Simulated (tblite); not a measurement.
**Run report: CH2AlClO2, frequency calculation**

- system: CH2AlClO2, SMILES O=C[O][AlH][Cl]
- method: GFN2-xTB, R-SCC, ALPB solvent nitromethane (tblite 0.8.0)

The geometry was optimised with GFN2-xTB.

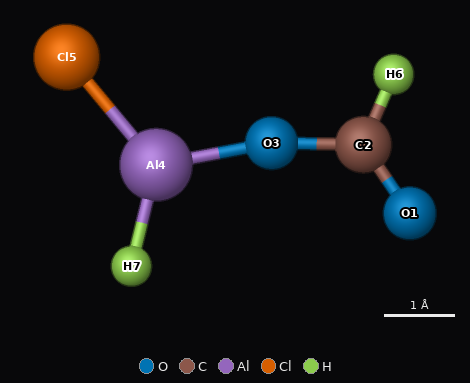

The structure (ball-and-stick view, seen on its broad side; atoms are numbered from 1 in the order of the input). Sticks mark near contacts.

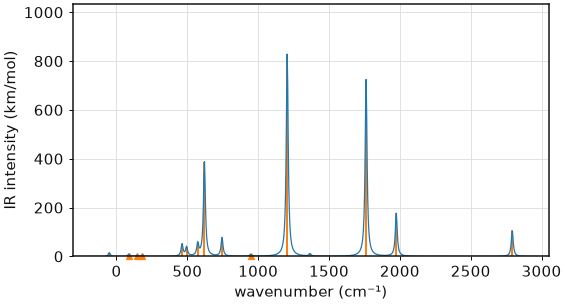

Harmonic infrared spectrum, unscaled: sticks (degenerate modes added up, dark ones marked on the axis) with a Lorentzian envelope of 16 cm⁻¹ full width, scaled to the tallest stick; imaginary modes are drawn at negative wavenumbers. 15 modes from 51i to 2793 cm⁻¹, 1 imaginary beyond 8i (51i cm⁻¹): not a clean minimum; so soft a mode can be a shallow saddle, an incomplete relaxation or noise of the force constants. The strongest line is at 1205 cm⁻¹ (829 km/mol). All modes, in cm⁻¹ (km/mol): 51i (15.9), 87 (9.6), 145 (4.6), 183 (6.1), 463 (50), 495 (37), 574 (50), 621 (386), 745 (76), 946 (7.8), 1205 (829), 1366 (10.3), 1762 (724), 1975 (177), 2793 (107).

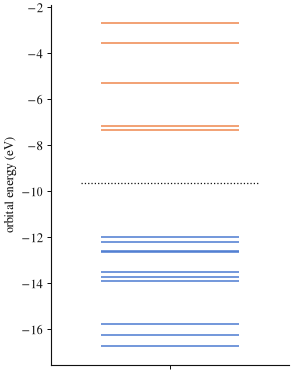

Orbital energies near the frontier; the dotted line parts filled from empty levels, and levels within 0.02 eV of each other stand side by side. Highest filled −11.96 eV, lowest empty −7.34 eV, 4.62 eV apart.

These pictures come from the run below.

## Input file (run.py)
```python
import json
import numpy as np
from tblite.interface import Calculator
from tblite.interface import symbols_to_numbers
from ase.data import atomic_masses

symbols = list(map(str, np.loadtxt("geom.xyz", skiprows=2, usecols=0, dtype=str, ndmin=1)))
numbers = np.array(symbols_to_numbers(symbols))
positions = np.loadtxt("geom.xyz", skiprows=2, usecols=(1, 2, 3), ndmin=2) / 0.5291772

calc = Calculator("GFN2-xTB", numbers, positions, charge=0, uhf=0)
calc.set("verbosity", 0)
calc.set("accuracy", 0.01)
calc.add("alpb-solvation", "nitromethane", "bar1mol")
sp = calc.singlepoint()
h = 0.01  # bohr
n = positions.size
H, D = np.zeros((n, n)), np.zeros((n, 3))
for a in range(n):
    g, d = [], []
    for sign in (1, -1):
        x = positions.ravel().copy()
        x[a] += sign * h
        calc.update(x.reshape(-1, 3))
        y = calc.singlepoint()
        g.append(y.get('gradient').ravel())
        d.append(y.get('dipole'))
    H[a], D[a] = (g[0] - g[1]) / (2 * h), (d[0] - d[1]) / (2 * h)
mass = np.repeat(atomic_masses[numbers], 3)
H = (H + H.T) / 2 / np.sqrt(np.outer(mass, mass))
# project out translations and rotations
com = positions - atomic_masses[numbers] @ positions / atomic_masses[numbers].sum()
T = [np.tile(v, len(numbers)) for v in np.eye(3)] + [np.cross(com, v).ravel() for v in np.eye(3)]
U, sv, _ = np.linalg.svd((np.array(T) * np.sqrt(mass)).T)
Q = U[:, (sv > 1e-3 * sv.max()).sum():]
w, V = np.linalg.eigh(Q.T @ H @ Q)
freq = np.sign(w) * np.sqrt(np.abs(w)) * 5140.487
inten = (((Q @ V).T / np.sqrt(mass)) @ D) ** 2
inten = inten.sum(axis=1) * 974.88
print(f"E = {sp.get('energy'):.8f} Eh, max gradient {np.abs(sp.get('gradient')).max():.2e} Eh/bohr")
print("mode   frequency/cm^-1   IR/(km/mol)")
for i, (v, s) in enumerate(zip(freq, inten), 1):
    print(f"{i:4d} {v:14.2f} {s:14.3f}")
zpe = freq[freq > 0].sum() / 2 / 219474.63
print(f"imaginary modes: {(freq < -10).sum()}, zero-point energy {zpe:.6f} Eh = {zpe * 2625.4996:.4f} kJ/mol")
out = {k: np.asarray(sp.get(k)).tolist() for k in ("energy", "gradient", "charges", "dipole", "orbital-energies", "orbital-occupations")}
out.update(symbols=symbols, positions=(positions * 0.529177210903).tolist(), frequencies=freq.tolist(), intensities=inten.tolist(), zpe=zpe)
json.dump(out, open("results.json", "w"))
```

## File geom.xyz
```
7

O     -2.229030     0.752509     0.344061
C     -1.537455    -0.104486    -0.115948
O     -0.218544    -0.113499    -0.071916
Al     1.430004     0.174640     0.151934
Cl     2.753638    -1.169256    -0.560335
H     -1.945500    -0.991803    -0.634343
H      1.746885     1.451895     0.886547
```

Command:
```bash
python run.py
```

## Output
```
E = -17.05074445 Eh, max gradient 3.71e-05 Eh/bohr
mode   frequency/cm^-1   IR/(km/mol)
   1         -50.82         15.887
   2          86.89          9.587
   3         144.51          4.607
   4         183.01          6.144
   5         462.93         49.965
   6         494.91         37.444
   7         573.73         50.300
   8         620.85        385.940
   9         745.00         75.756
  10         946.28          7.776
  11        1205.27        829.010
  12        1365.59         10.273
  13        1761.87        724.332
  14        1974.89        176.676
  15        2793.40        106.781
imaginary modes: 1, zero-point energy 0.030434 Eh = 79.9053 kJ/mol
```

## Summary

- outcome: converged
- total energy: −17.050744 hartree
- basis functions: 32
- largest force: 0.003 eV/Å
- HOMO: −11.96 eV
- LUMO: −7.34 eV
- zero-point energy: 0.030434 hartree
- dipole moment: 2.76 D
- wavenumbers, lowest and highest: 51i and 2793 cm⁻¹
- hardware: 1 thread of Arm Neoverse V1, 24 GiB of memory available, shared host
- peak memory: 0.068 GiB

The tblite run behind this (7 atoms in its input) took 0.4 s on one thread of Arm Neoverse V1. The machine was shared with other jobs.
